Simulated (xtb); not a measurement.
**GFN1-xTB run of ZrN2H4Cl2 (Zr(NH2)2Cl2)**

Aim: the vertical ionisation energy of ZrN2H4Cl2 (Zr(NH2)2Cl2) at GFN1-xTB, from 2 runs. 

The results are computed with xtb 6.7.1.

1 further run of the same task is left out (set aside as unsound or not needed).

## Step 1: The structure to begin with

ZrN2H4Cl2 has 9 atoms, charge 0, and is taken as a singlet. As SMILES, `[NH2][Zr]([NH2])([Cl])[Cl]`. The shape comes from GFN2-xTB, which is rough for such elements, and wasn't checked as a minimum. This is one conformer, not always the lowest.

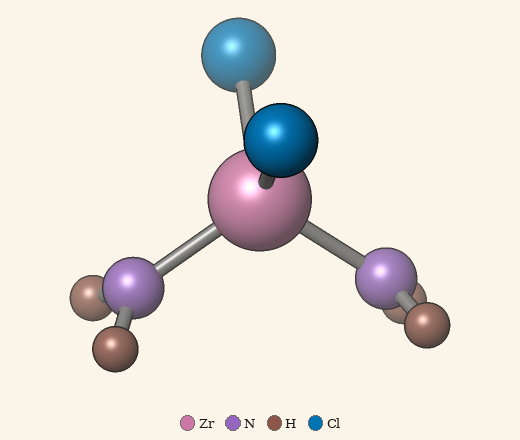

Viewed from a chosen angle; zirconium pink, nitrogen purple, hydrogen brown, chlorine blue.

## Step 2: Energy and gradient at GFN1-xTB

File .CHRG:

```
0
```

File .UHF:

```
0
```

File start.xyz:

```xyz
9
Zr(NH2)2Cl2
Zr    -0.55732000     0.01868000    -0.36510000
N     -0.50813000    -0.01381000     1.63722000
H     -0.19954000     0.75872000     2.23589000
H     -0.43204000    -0.87482000     2.18827000
N      1.30031000    -0.01219000    -1.11524000
H      1.93769000    -0.81443000    -1.08996000
H      1.87239000     0.82736000    -1.25048000
Cl    -1.64139000     1.88721000    -1.13167000
Cl    -1.77196000    -1.77672000    -1.10894000
```

Command:

```sh
$ xtb --gfn 1 --json --grad -P 1 -- start.xyz > start.out 2> xtb.err
```

What it wrote:

```text
* xtb version 6.7.1
[...]
          :  # basis functions                  46          :
[...]
          :  # electrons                        32          :
[...]
          :  Hamiltonian                  GFN1-xTB          :
[...]
          :  net charge                          0          :
          :  unpaired electrons                  0          :
[...]
   *** convergence criteria satisfied after 17 iterations ***
[...]
         ::                     SUMMARY                     ::
         :::::::::::::::::::::::::::::::::::::::::::::::::::::
         :: total energy             -18.626651507242 Eh    ::
         :: gradient norm              0.020587119179 Eh/a0 ::
         :: HOMO-LUMO gap              1.986600515731 eV    ::
         ::.................................................::
         :: SCC energy               -18.743344309352 Eh    ::
         :: -> electrostatic           0.095101454040 Eh    ::
         :: repulsion energy           0.120478733814 Eh    ::
         :: dispersion energy         -0.003785931704 Eh    ::
         :: halogen bond corr.         0.000000000000 Eh    ::
         :: add. restraining           0.000000000000 Eh    ::
         :: total charge               0.000000000000 e     ::
         :::::::::::::::::::::::::::::::::::::::::::::::::::::
[...]
        16        2.0000           -0.4078804             -11.0990 (HOMO)
        17                         -0.3348742              -9.1124 (LUMO)
[...]
     #   Z sym  total        # sym  WBO       # sym  WBO       # sym  WBO
 ---------------------------------------------------------------------------
     1  40 Zr   4.592 --     2 N    1.185     5 N    1.185     8 Cl   1.006
                             9 Cl   1.006
     2   7 N    3.019 --     1 Zr   1.185     3 H    0.883     4 H    0.882
     3   1 H    0.947 --     2 N    0.883
     4   1 H    0.946 --     2 N    0.882
     5   7 N    3.019 --     1 Zr   1.185     6 H    0.883     7 H    0.882
     6   1 H    0.947 --     5 N    0.883
     7   1 H    0.946 --     5 N    0.882
     8  17 Cl   1.065 --     1 Zr   1.006
     9  17 Cl   1.066 --     1 Zr   1.006
 ---------------------------------------------------------------------------
[...]
          | TOTAL ENERGY              -18.626651507242 Eh   |
          | GRADIENT NORM               0.020587119179 Eh/α |
          | HOMO-LUMO GAP               1.986600515731 eV   |
           -------------------------------------------------
[...]
```

Standard error:

```text
normal termination of xtb
```

Wall time 0.046 s (1 thread of Intel Xeon Platinum 8259CL at 2.50GHz (Skylake/Cascade Lake), shared host).

## Step 3: The doublet cation, same level

start.xyz, as its differences from that of step 2:

```diff
@@ -1,3 +1,3 @@
 9
-Zr(NH2)2Cl2
+Cl2H4N2Zr
 Zr    -0.55732000     0.01868000    -0.36510000
```

Command:

```sh
$ xtb start.xyz --grad --json --gfn1 -c 1 --uhf 1 > xtb.out 2> xtb.err
```

What it wrote:

```text
* xtb version 6.7.1
[...]
[WARNING] Please study the warnings concerning your input carefully
-1- prog_main_parseArguments: The use of '--gfn1' is discouraged, please use '--gfn 1' next time
########################################################################
[...]
          :  # basis functions                  46          :
[...]
          :  # electrons                        31          :
[...]
          :  Hamiltonian                  GFN1-xTB          :
[...]
          :  net charge                          1          :
          :  unpaired electrons                  1          :
[...]
   *** convergence criteria satisfied after 14 iterations ***
[...]
         ::                     SUMMARY                     ::
         :::::::::::::::::::::::::::::::::::::::::::::::::::::
         :: total energy             -18.112464120821 Eh    ::
         :: gradient norm              0.033706980301 Eh/a0 ::
         :: HOMO-LUMO gap              2.701611051177 eV    ::
         ::.................................................::
         :: SCC energy               -18.229156922931 Eh    ::
         :: -> electrostatic           0.177480100417 Eh    ::
         :: repulsion energy           0.120478733814 Eh    ::
         :: dispersion energy         -0.003785931704 Eh    ::
         :: halogen bond corr.         0.000000000000 Eh    ::
         :: add. restraining           0.000000000000 Eh    ::
         :: total charge               1.000000000000 e     ::
         :::::::::::::::::::::::::::::::::::::::::::::::::::::
[...]
        16        1.0051           -0.6163414             -16.7715 (HOMO)
        17                         -0.5170590             -14.0699 (LUMO)
[...]
     #   Z sym  total        # sym  WBO       # sym  WBO       # sym  WBO
 ---------------------------------------------------------------------------
     1  40 Zr   4.477 --     8 Cl   1.226     9 Cl   1.226     2 N    0.930
                             5 N    0.929
     2   7 N    3.094 --     1 Zr   0.930     3 H    0.871     4 H    0.871
                             5 N    0.310
     3   1 H    0.922 --     2 N    0.871
     4   1 H    0.922 --     2 N    0.871
     5   7 N    3.094 --     1 Zr   0.929     6 H    0.871     7 H    0.871
                             2 N    0.310
     6   1 H    0.922 --     5 N    0.871
     7   1 H    0.922 --     5 N    0.871
     8  17 Cl   1.387 --     1 Zr   1.226
     9  17 Cl   1.388 --     1 Zr   1.226
 ---------------------------------------------------------------------------
[...]
          | TOTAL ENERGY              -18.112464120821 Eh   |
          | GRADIENT NORM               0.033706980301 Eh/α |
          | HOMO-LUMO GAP               2.701611051177 eV   |
           -------------------------------------------------
[...]
```

Standard error:

```text
normal termination of xtb
```

It took 0.05 s on 1 thread of Intel Xeon Platinum 8259CL at 2.50GHz (Skylake/Cascade Lake), shared host.

## Step 4: What came out

At GFN1-xTB:

| quantity | value |
| --- | --- |
| singlet ZrN2H4Cl2: total energy | -18.62665 Eh |
| singlet ZrN2H4Cl2: dipole moment | 6.89 D |
| singlet ZrN2H4Cl2: HOMO energy | -11.10 eV |
| singlet ZrN2H4Cl2: LUMO energy | -9.11 eV |
| singlet ZrN2H4Cl2: HOMO–LUMO gap | 1.99 eV |
| singlet ZrN2H4Cl2: dispersion energy | -9.94 kJ/mol |
| singlet ZrN2H4Cl2: largest force on an atom | 0.498 eV/Å |
| doublet cation: total energy | -18.11246 Eh |
| doublet cation: HOMO energy (partly filled) | -16.77 eV |
| doublet cation: LUMO energy | -14.07 eV |
| doublet cation: dispersion energy | -9.94 kJ/mol |
| doublet cation: largest force on an atom | 1.303 eV/Å |
| vertical ionisation energy (to the doublet cation) | 13.992 eV |

**Reading.** Removing an electron at fixed nuclei costs 13.99 eV (1350 kJ/mol). The largest force (singlet ZrN2H4Cl2) is 0.50 eV/Å: the shape isn't a stationary point for this species at this level. No empirical shift is applied, and without it xTB methods put this difference several eV too high. Mulliken charges (singlet ZrN2H4Cl2) run from -0.65 on N5 to +1.20 on Zr1.
